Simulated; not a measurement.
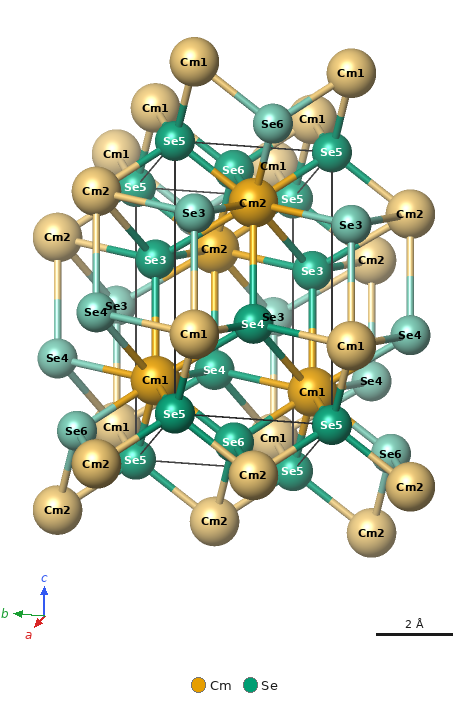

Fig. 1: The input geometry (ball-and-stick view of the cell of the calculation, seen at an oblique angle; neighbours outside the cell are drawn fainter; atoms are numbered from 1 in the order of the input).

## Run report: CmSe2, single-point calculation (part 1 of 2)

The run: single-point calculation of CmSe2 (P4/nmm, 6 atoms in the cell). Method and program: DFT PBE+U, scalar-relativistic, plane waves, PAW, Ueff = 1 eV on Cm atom 1 f; Ueff = 1 eV on Cm atom 2 f, spin-polarised.

The structure was built on a prototype by a generator; it need not be a known phase. It belongs to a series of runs on one base structure; here: random orbitals: harmonics, low filling. Figures and captions count atoms from 1; the log counts them from 0 in places.

### Output
```
Warning: crystal.symmetry: narrowed to the stabiliser of the occupation matrices — unitary ops 8 → 4, anti-unitary 8 → 0; lowered by the specified shells (site 0, l: f), (site 1, l: f); largest admitted image defect 1.3e-15, smallest excluded 9.5e-1 — at a splitting's scale: the group the occupation matrices' own texture admits
Cm: projections on atomic orbitals take those of the free atom [Xe 4f14 5d10] 5f7 6s2 6p6 6d1 7s2, of charge +0.00 (hamiltonian.pseudopotentials.projection_atoms); the dataset's partial waves leave at most 1.5e-4 of an orbital's norm unspanned inside its sphere
Se: projections on atomic orbitals take those of the free atom [Ar] 3d10 4s2 4p4, of charge +0.00 (hamiltonian.pseudopotentials.projection_atoms); the dataset's partial waves leave at most 2.3e-6 of an orbital's norm unspanned inside its sphere
Engine: dft, aarch64-unknown-linux-gnu
Pseudopotentials: kind: paw
Pseudopotential: Cm, paw, valence charge 18, recommended cutoff 420 eV (normal), Cm.paw
Pseudopotential: Se, paw, valence charge 16, recommended cutoff 420 eV (normal), Se.paw
Functional definition: PBE
  parameter kappa = 0.804
  parameter beta = 0.06672455060314922
  exchange = pbe_x(kappa = kappa, mu = beta*pi^2/3)
  correlation = pbe_c(beta = beta)
Crystal: 6 atoms, lattice volume = 140.408 Å³
Basis set: ecut = 420 eV, 2729 PW (Γ), exchange–correlation on 60×60×108 points (8 copies of the dense FFT grid, shifted against one another)
Bands: 65, of which v1, the nominal top of the filled ones, is band 50 counted from 1 (49 counted from 0)
Symmetry: 4 space group operations
k-points: 18 of 75 (time reversal used)
Non-local potential: Cm, projectors of the file, l = 0: 3, l = 1: 2, l = 2: 2, l = 3: 3
Non-local potential: Se, projectors of the file, l = 0: 2, l = 1: 2, l = 2: 3, l = 3: 1
PAW form: soft (Blöchl's): semilocal exchange-correlation on the pseudo side does not see the compensation charge
PAW one-centre angular grid: Cm, 590 points (default); XC on 64 Gauss nodes
PAW one-centre angular grid: Se, 590 points (default); XC on 64 Gauss nodes
Initial density: superposition of atomic densities (chi_scale 0.1, normalization cell, long waves kept (reshape's long-wave potential 0.03 eV rms))
Starting moments: Σ|m| = 8 μB on 2 of 6 sites
Initial wavefunctions: pseudopotential atomic-orbital guess
Functional: x = pbe(κ = 0.804, μ = 0.2195149727645171), c = pbe(β = 0.06672455060314922)
SCF iter   1: F=—  HF=-54299.790061 eV  |F-HF|=—  |Δ(HF+E_count)|=         —  Δρ=2.96e-1 (↑2.96e-1 ↓2.95e-1)  dr2=7.09e2  dr2_m=9.95e0  M=0.016 μB ∫|m|=1.121 μB  β_m=0.30  ethr=3.10e-3  ⟨swp⟩=4.9  Hψ=7208  notcnv=0  defer=78
preconditioner: auto → Kerker (q_TF=auto, 2.578 Å⁻¹)  [metal: Δε(μ)=0.008 eV  Ē_g=10.804 eV  σ=0.050 eV  W_gap=0.09  n_scr=38 (ndim 8)  ℏωp=23.5 eV  f_vac=0.008  D(μ)=5.61/eV (n_scr^D=46)]
spin=Collinear: Kerker preconditioning applied to the charge; magnetization (m = ρ↑ − ρ↓) channel mixes plain (no charge-response kernel on spin).
SCF iter   2: F=—  HF=-54280.200921 eV  |F-HF|=—  |Δ(HF+E_count)|=    1.96e1  Δρ=1.89e-1 (↑1.89e-1 ↓1.84e-1)  dr2=1.48e2  dr2_m=1.13e1  M=-0.434 μB ∫|m|=9.819 μB  β_m=1.00  ethr=3.10e-3  ⟨swp⟩=6.2  Hψ=6582  notcnv=0  defer=309
SCF iter   3: F=—  HF=-54261.453176 eV  |F-HF|=—  |Δ(HF+E_count)|=    1.87e1  Δρ=1.06e-1 (↑9.77e-2 ↓1.06e-1)  dr2=3.33e1  dr2_m=5.35e0  M=0.877 μB ∫|m|=12.018 μB  β_m=1.00  ethr=3.10e-3  ⟨swp⟩=4.0  Hψ=5692  notcnv=0  defer=205
SCF iter   4: F=—  HF=-54257.531214 eV  |F-HF|=—  |Δ(HF+E_count)|=    3.92e0  Δρ=5.23e-2 (↑3.27e-2 ↓5.23e-2)  dr2=1.32e1  dr2_m=4.93e-1  M=0.087 μB ∫|m|=12.358 μB  β_m=1.00  ethr=3.10e-3  ⟨swp⟩=3.0  Hψ=5111  notcnv=0  defer=231
SCF iter   5: F=—  HF=-54263.132663 eV  |F-HF|=—  |Δ(HF+E_count)|=    5.60e0  Δρ=4.54e-2 (↑3.50e-2 ↓4.54e-2)  dr2=1.47e1  dr2_m=2.03e-1  M=0.578 μB ∫|m|=12.251 μB  β_m=0.30  ethr=3.10e-3  ⟨swp⟩=2.6  Hψ=4848  notcnv=0  defer=261
Mixer restart at iter 5: flushing history
spin-set hold released at iteration 5 (site moments contracting): the magnetisation degrees of freedom join the quasi-Newton model from the next iteration; the mixer history was flushed
SCF iter   6: F=—  HF=-54264.590173 eV  |F-HF|=—  |Δ(HF+E_count)|=    1.46e0  Δρ=4.68e-2 (↑4.68e-2 ↓1.64e-2)  dr2=3.17e0  dr2_m=9.29e-1  M=0.468 μB ∫|m|=13.285 μB  β_m=0.35  ethr=3.10e-3  ⟨swp⟩=3.0  Hψ=4337  notcnv=0  defer=251
SCF iter   7: F=—  HF=-54265.958487 eV  |F-HF|=—  |Δ(HF+E_count)|=    1.37e0  Δρ=2.91e-2 (↑2.68e-2 ↓2.91e-2)  dr2=2.01e-1  dr2_m=9.50e-1  M=-0.026 μB ∫|m|=13.615 μB  β_m=0.27  ethr=3.10e-3  ⟨swp⟩=2.4  Hψ=4433  notcnv=0  defer=245
SCF iter   8: F=—  HF=-54266.745694 eV  |F-HF|=—  |Δ(HF+E_count)|=   7.87e-1  Δρ=1.80e-2 (↑1.80e-2 ↓1.55e-2)  dr2=1.02e-1  dr2_m=3.42e-1  M=-0.005 μB ∫|m|=13.706 μB  β_m=0.60  ethr=2.01e-4  ⟨swp⟩=3.0  Hψ=4395  notcnv=0  defer=245
SCF iter   9: F=—  HF=-54267.232000 eV  |F-HF|=—  |Δ(HF+E_count)|=   4.86e-1  Δρ=7.56e-3 (↑7.56e-3 ↓3.81e-3)  dr2=3.37e-2  dr2_m=4.03e-2  M=-0.100 μB ∫|m|=13.895 μB  β_m=0.54  ethr=1.02e-4  ⟨swp⟩=2.9  Hψ=4679  notcnv=0  defer=242
SCF iter  10: F=—  HF=-54267.237769 eV  |F-HF|=—  |Δ(HF+E_count)|=   5.77e-3  Δρ=4.45e-3 (↑4.45e-3 ↓1.90e-3)  dr2=1.89e-2  dr2_m=1.20e-2  M=-0.067 μB ∫|m|=13.879 μB  β_m=0.77  ethr=3.37e-5  ⟨swp⟩=2.1  Hψ=2918  notcnv=0  defer=244
SCF iter  11: F=—  HF=-54267.239987 eV  |F-HF|=—  |Δ(HF+E_count)|=   2.22e-3  Δρ=9.49e-4 (↑9.49e-4 ↓5.19e-4)  dr2=4.58e-3  dr2_m=1.24e-4  M=-0.031 μB ∫|m|=13.869 μB  β_m=0.84  ethr=1.89e-5  ⟨swp⟩=2.0  Hψ=2607  notcnv=0  defer=244
SCF iter  12: F=—  HF=-54267.239641 eV  |F-HF|=—  |Δ(HF+E_count)|=   3.46e-4  Δρ=3.89e-4 (↑2.27e-4 ↓3.89e-4)  dr2=1.05e-3  dr2_m=1.49e-5  M=-0.016 μB ∫|m|=13.869 μB  β_m=0.88  ethr=4.58e-6  ⟨swp⟩=1.6  Hψ=2196  notcnv=0  defer=244
SCF iter  13: F=—  HF=-54267.239561 eV  |F-HF|=—  |Δ(HF+E_count)|=   8.02e-5  Δρ=1.26e-4 (↑7.37e-5 ↓1.26e-4)  dr2=1.27e-4  dr2_m=2.83e-6  M=-0.007 μB ∫|m|=13.872 μB  β_m=0.88  ethr=1.05e-6  ⟨swp⟩=2.2  Hψ=3361  notcnv=0  defer=244
Mixer restart at iter 13: flushing history
SCF iter  14: F=—  HF=-54267.241878 eV  |F-HF|=—  |Δ(HF+E_count)|=         —  Δρ=3.28e-4 (↑8.68e-5 ↓3.28e-4)  dr2=3.70e-4  dr2_m=3.73e-5  M=-0.011 μB ∫|m|=13.870 μB  β_m=0.88  ethr=1.27e-7  ⟨swp⟩=2.0  Hψ=3442  notcnv=0  defer=244
SCF iter  15: F=—  HF=-54269.932433 eV  |F-HF|=—  |Δ(HF+E_count)|=    2.69e0  Δρ=1.59e-3 (↑1.55e-3 ↓1.59e-3)  dr2=2.19e-3  dr2_m=2.63e-3  M=-0.013 μB ∫|m|=13.942 μB  β_m=0.94  ethr=1.27e-7  ⟨swp⟩=3.7  Hψ=4715  notcnv=0  defer=244
SCF iter  16: F=—  HF=-54269.983879 eV  |F-HF|=—  |Δ(HF+E_count)|=   5.14e-2  Δρ=4.91e-4 (↑4.91e-4 ↓4.05e-4)  dr2=7.69e-4  dr2_m=7.43e-5  M=-0.006 μB ∫|m|=13.952 μB  β_m=0.94  ethr=1.27e-7  ⟨swp⟩=3.1  Hψ=5431  notcnv=0  defer=244
SCF iter  17: F=—  HF=-54269.983863 eV  |F-HF|=—  |Δ(HF+E_count)|=   1.60e-5  Δρ=3.41e-4 (↑3.41e-4 ↓2.72e-4)  dr2=5.78e-4  dr2_m=1.16e-5  M=-0.006 μB ∫|m|=13.955 μB  β_m=0.75  ethr=1.27e-7  ⟨swp⟩=2.8  Hψ=4399  notcnv=0  defer=244
SCF iter  18: F=—  HF=-54269.983664 eV  |F-HF|=—  |Δ(HF+E_count)|=   1.99e-4  Δρ=4.13e-5 (↑4.13e-5 ↓3.60e-5)  dr2=7.89e-6  dr2_m=7.38e-7  M=-0.004 μB ∫|m|=13.954 μB  β_m=0.88  ethr=1.27e-7  ⟨swp⟩=2.0  Hψ=4029  notcnv=0  defer=244
SCF iter  19: F=—  HF=-54269.983665 eV  |F-HF|=—  |Δ(HF+E_count)|=   1.49e-6  Δρ=1.37e-5 (↑1.37e-5 ↓1.11e-5)  dr2=1.13e-6  dr2_m=6.88e-8  M=-0.002 μB ∫|m|=13.954 μB  β_m=0.90  ethr=7.89e-9  ⟨swp⟩=2.0  Hψ=3686  notcnv=0  defer=244
SCF iter  20: F=—  HF=-54269.983666 eV  |F-HF|=—  |Δ(HF+E_count)|=   2.58e-7  Δρ=1.00e-5 (↑7.62e-6 ↓1.00e-5)  dr2=5.79e-7  dr2_m=4.25e-8  M=-0.001 μB ∫|m|=13.954 μB  β_m=0.86  ethr=1.13e-9  ⟨swp⟩=2.0  Hψ=3464  notcnv=0  defer=244
SCF iter  21: F=—  HF=-54269.983666 eV  |F-HF|=—  |Δ(HF+E_count)|=   1.06e-8  Δρ=4.61e-6 (↑4.61e-6 ↓4.08e-6)  dr2=1.63e-7  dr2_m=7.46e-9  M=-0.001 μB ∫|m|=13.954 μB  β_m=0.93  ethr=5.79e-10  ⟨swp⟩=2.0  Hψ=3463  notcnv=0  defer=244
SCF iter  22: F=-54269.983666 eV  HF=-54269.983666 eV  |F-HF|=5.09e-8  |Δ(HF+E_count)|=   3.11e-8  Δρ=3.18e-6 (↑3.18e-6 ↓2.59e-6)  dr2=6.22e-8  dr2_m=2.12e-9  M=-0.000 μB ∫|m|=13.954 μB  ethr=1.00e-10  ⟨swp⟩=10.8  Hψ=9548  notcnv=0
WARN: hamiltonian.hubbard: on 4 of 4 specified blocks the occupation matrix of this SCF's result fails the test of the specified filling. At site 0 ↑ (sites count from 0 in the list of atoms of the cell that this SCF solves) the least filled combination of the orbitals specified full has occupation 0.962, and the fullest combination of the orbitals specified empty has occupation 0.996; the filling counts as kept where the first is at least 0.75 and exceeds the second by more than 0.25. The same holds at site 0 ↓, site 1 ↑, site 1 ↓. The state of this SCF's result may not hold the specified filling, though these bounds can also misjudge a state that does. This warning does not say which state is lower in energy, or whether the specified filling is a self-consistent state at all; see hamiltonian.hubbard.sites[].starting_ns, Limitations, and scf.initial_density.shell_occupations in the input reference
SCF 1 converged in 22 iterations: F = -54269.983666 eV  dr2 = 6.22e-8
  greatest PAW one-centre occupation: 1.000 electrons in one spin orbital (limit 2), on the Se atom at site 5 (counted from 0), in its partial waves of l = 2
```

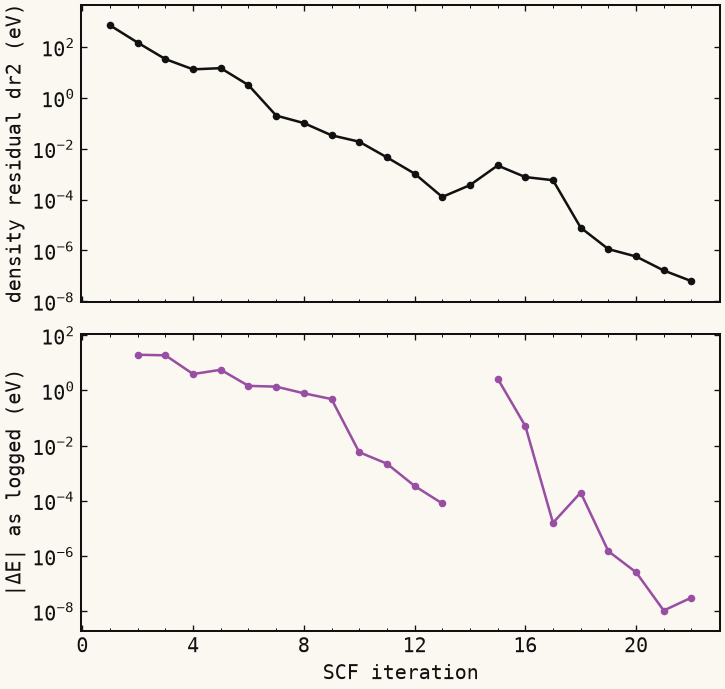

Fig. 2: Convergence of the self-consistent field: density residual dr2 and size of the energy change against the SCF iteration. The residual falls unevenly and jumps up by a factor of two or more 2 times on the way down.

```
SCF converged after 22 iterations
Magnetization: -0.0001 μB (50.0000 up, 50.0000 down)
Absolute magnetization: 13.9586 μB (∫|ρ↑−ρ↓|, with the PAW one-centre terms)
Spin contamination: 7.0016 ħ² per cell (⟨S²⟩ above its minimum at these occupations)
Per-site moments (μB) at R_I (Å): [(6.427291001631884, 1.0963919293061044), (-6.427293587538882, 1.0963919293061042), (-0.01512248701763223, 1.3338965981614757), (0.015075258733397585, 1.3338965981614759), (-6.5955717444538055e-6, 1.0963919293061042), (-6.900854292832361e-6, 1.0963919293061042)]
Free energy (F): -54269.983666 eV
Harris-Foulkes:  -54269.983666 eV  (|F-HF|=5.09e-8)
Internal energy: -54269.974711 eV  (E = F + TS)
E sigma→0 (E₀):  -54269.979188 eV
Entropy (-TS):   -0.008955 eV (-1.492 meV/atom)
Fermi energy:    12.236783 eV
--- Per-component energies (eV) ---
  E_band       = -1280.170313
  E_kinetic    = 1208.291190
  E_local      = -13470.274084  (includes V_loc(G=0)·N_el)
  E_nonlocal   = -823.644341
  E_hartree    = 6337.576439
  E_xc         = -778.022236
  E_vxc        = -789.365131  (∫ρ·V_xc dr)
  E_hubbard    = 0.345238  (on-site DFT+U / exact-exchange correction)
  E_vhub       = -6.524660  (the Hubbard potential's part of the band-sum identity)
  E_paw        = -35453.884805  (= ΣΔE_a)
  E_vpaw       = -73.792204  (= ΣTr[D̂ρ^β])
  E_aug_tail   = -0.002372  (compensation charges beyond the density's cutoff)
  E_ewald      = -11290.359740
  E_smearing   = -0.008955  (= −TS)
  E_closure    = 0.000000  (closes the sum)
  Σ components = -54269.983666   (vs F -54269.983666, Δ=0.00e0)
--- Specified on-site occupations, and those of the state reported ---
  electrons in the specified blocks: 11.9600 specified, 14.4303 found
  site 0 (l=f) ↑: largest change of an orbital's occupation 0.9763; electrons 4.8900 specified, 6.9267 found; spectral distance 1.3533
  site 1 (l=f) ↓: largest change of an orbital's occupation 0.9746; electrons 4.8900 specified, 6.9267 found; spectral distance 1.3533
  site 0 (l=f) ↓: largest change of an orbital's occupation 0.9355; electrons 1.0900 specified, 0.2885 found; spectral distance 0.8830
  site 1 (l=f) ↑: largest change of an orbital's occupation 0.9335; electrons 1.0900 specified, 0.2885 found; spectral distance 0.8830
--- Forces (eV/Å), atoms counted from 1 ---
  atom   1  Cm     0.00000000     0.00000000     5.16095761
  atom   2  Cm    -0.00000000     0.00000000    -5.16095245
  atom   3  Se    -0.00000000     0.00000000    -0.54521073
  atom   4  Se     0.00000000     0.00000000     0.54522633
  atom   5  Se    -0.00000000     0.00000000     0.00000614
  atom   6  Se     0.00000000     0.00000000     0.00000362
  max |Σ_I F_I| component: 3.05e-5 eV/Å
--- Stress (GPa, compression-positive) ---
       11.524828      -0.000000       0.000000
       -0.000000      11.524822      -0.000000
        0.000000      -0.000000      15.662761
  P = ⅓ Tr σ = 12.9041 GPa (129.041 kbar)
--- Band table (eV; the first three rows and the last of 36) ---
```

Time and hardware: the run behind this (6 atoms in its input) took 27 s on 4 threads of Arm Neoverse V1, with a peak memory of 0.71 GiB. Launch command: `dft run input.yaml --threads 4 --pin off --max-ram 6144MiB --backend cpu --events-out ev --progress --plain --runs-dir out`. The host was shared, and the program was a development build.
